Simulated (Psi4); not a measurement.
# MP3/def2-TZVPP run of SiH2O (oxosilane)

What is the vertical ionisation energy of SiH2O (oxosilane) at MP3/def2-TZVPP? 

Program for the calculation: Psi4 1.11.

## (1) The molecule

The species is SiH2O (4 atoms), meant as a singlet with charge 0. As SMILES, `O=[SiH2]`. The shape is that of a PBE0-D4/def2-TZVP optimisation.

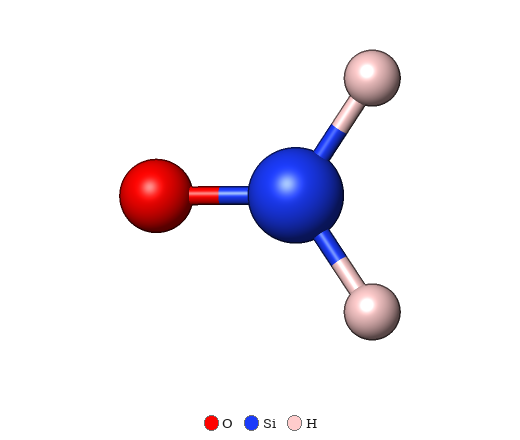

Viewed from a chosen angle; oxygen red, silicon blue, hydrogen pink.

## (2) A single-point energy at MP3/def2-TZVPP

Input file job.json:

```json
{
 "schema_name": "qcschema_input",
 "schema_version": 1,
 "molecule": {
  "schema_name": "qcschema_molecule",
  "schema_version": 2,
  "symbols": ["O", "Si", "H", "H"],
  "geometry": [-0.53517044, 0.78140175, 2.77695254, -0.01266117, 0.01851932, 0.06595144, 0.83129052, -2.54357136, -0.71091497, -0.28345892, 1.7436503, -2.13217799],
  "molecular_charge": 0,
  "molecular_multiplicity": 1,
  "fix_symmetry": "c1"
 },
 "driver": "energy",
 "model": {
  "method": "mp3",
  "basis": "def2-TZVPP"
 },
 "keywords": {
  "puream": true,
  "e_convergence": 1e-09,
  "d_convergence": 1e-08,
  "scf_type": "pk",
  "num_frozen_docc": 6,
  "mp_type": "conv"
 }
}
```

On the command line:

```sh
$ psi4 --qcschema job.json -n 1 --memory 2200MB
```

stdout:

```text
[...]
  Running in c1 symmetry.
[...]
  Nuclear repulsion =   52.484790023665980
[...]
  Multiplicity = 1
[...]
  Nalpha       = 12
  Nbeta        = 12
[...]
    Number of basis functions: 101
[...]
   @RHF iter   1:  -364.82811264178093   -7.08075e-01   6.07018e-03 DIIS/ADIIS
[...]
   @RHF iter  11:  -364.98586165319631   -3.58114e-12   2.96336e-09 DIIS
[...]
    Orbital Energies [Eh]
    ---------------------
    Doubly Occupied:
       1A    -68.823242     2A    -20.509353     3A     -6.171754
       4A     -4.279984     5A     -4.276399     6A     -4.276297
       7A     -1.245031     8A     -0.700822     9A     -0.550978
      10A     -0.523340    11A     -0.454242    12A     -0.443132
[...]
  @RHF Final Energy:  -364.98586165319631
   => Energetics <=
    Nuclear Repulsion Energy =             52.4847900236659797
    One-Electron Energy =                -610.4321563908335975
    Two-Electron Energy =                 192.9615047139713511
    Total Energy =                       -364.9858616531963094
[...]
 Multipole Moments:
 ------------------------------------------------------------------------------------
     Multipole            Electronic (a.u.)      Nuclear  (a.u.)        Total (a.u.)
 ------------------------------------------------------------------------------------
 L = 1.  Multiply by 2.5417464519 to convert [e a0] to [Debye]
 Dipole X            :         -0.1387611            0.4532372            0.3144761
 Dipole Y            :          0.2026654           -0.6618064           -0.4591410
 Dipole Z            :          0.7207813           -2.3521705           -1.6313892
 Magnitude           :                                                    1.7236985
[...]
	SCS-MP2 Total Energy (a.u.)        :  -365.34660482205186
	SOS-MP2 Total Energy (a.u.)        :  -365.34665402113671
[...]
	SOS-PI-MP2 Total Energy (a.u.)     :  -365.37440728020903
[...]
	MP2 Total Energy (a.u.)            :  -365.34650642388220
[...]
	SCS-MP3 Total Energy (a.u.)        :  -365.34697272407311
[...]
	MP3 Total Energy (a.u.)            :  -365.34797803196710
[...]
```

The result, in JSON:

```text
{
 "driver": "energy",
 "model": {
  "method": "mp3",
  "basis": "def2-TZVPP"
 },
 "success": true,
 "return_result": -365.3479780319671,
 "properties": {
  "calcinfo_nbasis": 101,
  "calcinfo_nmo": 101,
  "calcinfo_nalpha": 12,
  "calcinfo_nbeta": 12,
  "calcinfo_natom": 4,
  "nuclear_repulsion_energy": 52.48479002366598,
  "return_energy": -365.3479780319671,
  "scf_one_electron_energy": -610.4321563908336,
  "scf_two_electron_energy": 192.96150471397135,
  "scf_dipole_moment": [0.31447610300345974, -0.45914095837131785, -1.631389234308799],
  "scf_total_energy": -364.9858616531963,
  "scf_iterations": 11,
  "mp2_same_spin_correlation_energy": -0.08311217996249111,
  "mp2_opposite_spin_correlation_energy": -0.27753259072338593,
  "mp2_singles_energy": 0.0,
  "mp2_doubles_energy": -0.360644770685877,
  "mp2_correlation_energy": -0.3606447706858944,
  "mp2_total_energy": -365.3465064238822
 }
}
```

It took 22 s on 1 thread of Intel Xeon Platinum 8259CL at 2.50GHz (Skylake/Cascade Lake), shared host; peak memory 1.1 GiB.

## (3) The doublet cation at the same level

Input file job.inp:

```
memory 2200 mb

molecule geom {
  1 2
  O     -0.283200     0.413500     1.469500
  Si    -0.006700     0.009800     0.034900
  H      0.439900    -1.346000    -0.376200
  H     -0.150000     0.922700    -1.128300
  units angstrom
  symmetry c1
}

set basis def2-TZVPP
set reference uhf
set puream true
set e_convergence 1e-09
set d_convergence 1e-08
set scf_type pk
set num_frozen_docc 6
set maxiter 100
set mp_type conv

E, wfn = energy("mp3", return_wfn=True)
```

On the command line:

```sh
$ psi4 -n 1 job.inp job.out
```

job.out:

```text
[...]
  Running in c1 symmetry.
[...]
  Nuclear repulsion =   52.484789994440831
[...]
  Multiplicity = 2
[...]
  Nalpha       = 12
  Nbeta        = 11
[...]
    Number of basis functions: 101
[...]
   @UHF iter   1:  -364.36557455893370   -2.45539e-01   5.80973e-03 ADIIS/DIIS
[...]
   @UHF iter  16:  -364.65674599574322   -1.26192e-11   7.44751e-09 DIIS
[...]
   @S^2 Observed:                7.603688602E-01
[...]
    Orbital Energies [Eh]
    ---------------------
    Alpha Occupied:
       1A    -69.126267     2A    -20.934705     3A     -6.475705
       4A     -4.581953     5A     -4.581525     6A     -4.578993
       7A     -1.706665     8A     -1.004725     9A     -0.982583
      10A     -0.885104    11A     -0.882380    12A     -0.770967
    Alpha Virtual:
      13A     -0.211372    14A     -0.128629    15A     -0.070418
      16A     -0.017904    17A      0.024439    18A      0.051293
      19A      0.068936    20A      0.079824    21A      0.105160
      22A      0.185433    23A      0.195051    24A      0.223921
      25A      0.292439    26A      0.350778    27A      0.428810
[...]
  @UHF Final Energy:  -364.65674599574322
   => Energetics <=
    Nuclear Repulsion Energy =             52.4847899944408312
    One-Electron Energy =                -602.5331818962806665
    Two-Electron Energy =                 185.3916459060966702
    Total Energy =                       -364.6567459957432220
  UHF NO Occupations:
  HONO-2 :   10  A 1.9982821
  HONO-1 :   11  A 1.9981520
[...]
 Multipole Moments:
 ------------------------------------------------------------------------------------
     Multipole            Electronic (a.u.)      Nuclear  (a.u.)        Total (a.u.)
 ------------------------------------------------------------------------------------
 L = 1.  Multiply by 2.5417464519 to convert [e a0] to [Debye]
 Dipole X            :         -0.2180512            0.4532372            0.2351860
 Dipole Y            :          0.3184558           -0.6618064           -0.3433505
 Dipole Z            :          1.1320927           -2.3521705           -1.2200779
 Magnitude           :                                                    1.2891051
[...]
	SCS-MP2 Total Energy (a.u.)        :  -364.94003209922676
	SOS-MP2 Total Energy (a.u.)        :  -364.94306408069843
[...]
	SOS-PI-MP2 Total Energy (a.u.)     :  -364.96508854877192
[...]
	MP2 Total Energy (a.u.)            :  -364.93396813628345
[...]
	SCS-MP3 Total Energy (a.u.)        :  -364.94572443105596
[...]
	MP3 Total Energy (a.u.)            :  -364.95673746360029
[...]
```

It took 46 s on 1 thread of Intel Xeon Platinum 8259CL at 2.50GHz (Skylake/Cascade Lake), shared host; peak memory 1.2 GiB.

## (4) Results

At MP3/def2-TZVPP, 6 core orbitals frozen:

```
                                                                  quantity          value
                                               singlet SiH2O: total energy  -365.34798 Eh
                        singlet SiH2O: HOMO energy (Hartree–Fock orbitals)      -12.06 eV
                        singlet SiH2O: LUMO energy (Hartree–Fock orbitals)        0.97 eV
                      singlet SiH2O: HOMO–LUMO gap (Hartree–Fock orbitals)       13.02 eV
                singlet SiH2O: correlation energy (6 core orbitals frozen)     -362.1 mEh
                                              doublet cation: total energy  -364.95674 Eh
doublet cation: HOMO energy (Hartree–Fock orbitals) (highest over α and β)      -20.98 eV
 doublet cation: LUMO energy (Hartree–Fock orbitals) (lowest over α and β)       -6.70 eV
               doublet cation: correlation energy (6 core orbitals frozen)     -300.0 mEh
                         doublet cation: ⟨S²⟩ of the reference determinant          0.760
                        vertical ionisation energy (to the doublet cation)      10.646 eV
```

**Reading.** The vertical ionisation energy comes to 10.65 eV (1027 kJ/mol).
